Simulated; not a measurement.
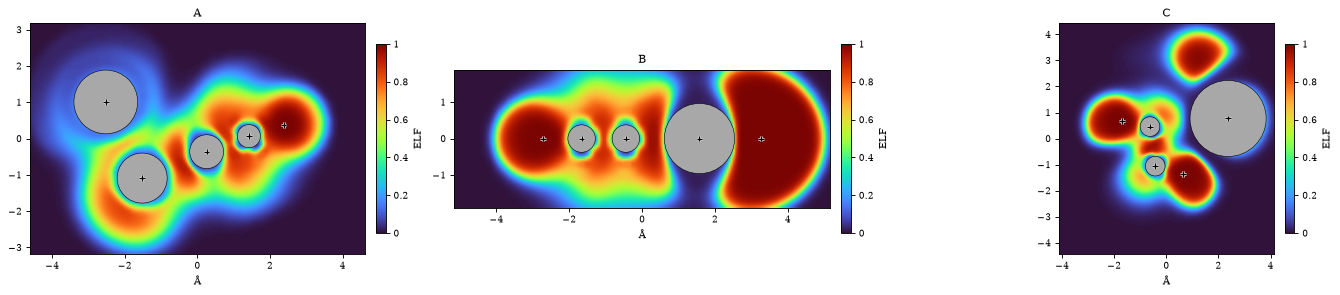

The electron localisation function of 3 systems, each on a plane through atoms (crosses mark nuclei in the plane; grey discs cover the cores).

Level of theory: isolated molecule in a Gaussian basis; Kohn-Sham density functional theory, functional PBE0.

System 1: BHNSeZn (charge +1), the molecular plane. Geometry: B3LYP-D3(BJ)/def2-SVP.

```xyz
5

B    -1.0725   -1.2041   -1.7735
N    -0.8337   -2.3218   -2.2537
Se   -1.4346    0.5549   -1.0946
Zn   -1.7244   -0.2008    1.0840
H    -0.6362   -3.2103   -2.6782
```

System 2: C$_{2}$H$_{2}$Mg, a plane that holds the molecular axis. Geometry: PBE0-D4/def2-TZVP.

```xyz
5

C     0.0000    0.0000   -0.4479
C     0.0000    0.0000   -1.6627
Mg    0.0000    0.0000    1.5735
H     0.0000    0.0000    3.2669
H     0.0000    0.0000   -2.7298
```

System 3: C$_{2}$H$_{6}$KSn (doublet), the plane of atoms C1, C2 and K3. Geometry: B3LYP-D3(BJ)/def2-SVP; core potentials replace the inner electrons of Sn.

```xyz
10

C    -0.8993    1.6824    1.0626
C    -1.1245    1.0772   -0.3258
K    -2.7405   -1.1055    0.9814
Sn    0.0379   -0.9059   -0.8017
H    -1.3160    1.0656    1.8877
H    -1.3355    2.6926    1.1837
H     0.1766    1.7632    1.2897
H    -0.7025    1.7628   -1.0799
H    -2.2052    1.0384   -0.5757
H    -1.5811   -1.7515   -1.1984
```

Match each panel to its system.

Panel A is system 1, BHNSeZn: the plane holds B, N, Se, Zn and H. B–N (1.24 Å): the ELF peaks at about 0.85 between the atoms, as expected for a short, strongly polar bond. Panel B is system 2, C$_{2}$H$_{2}$Mg: the plane holds C, Mg and H. C–C (1.21 Å): the ELF peaks at about 0.85 between the atoms; a short, multiple covalent bond. Panel C is system 3, C$_{2}$H$_{6}$KSn: the plane holds C, K and H. C–C (1.53 Å): the ELF peaks at about 0.95 between the atoms; localised, covalent bonding.

Cost: 3 timed runs behind this (inputs of 5 to 10 atoms) needed 2.2 to 19 s of wall time each, on 2 threads of Intel Xeon at 2.7 GHz. Launch command: `dft run input.yaml --threads 2 --pin off --max-ram 4350MiB --events-out events.jsonl --progress --plain --runs-dir runs`. The hosts were shared, and the program was a development build.
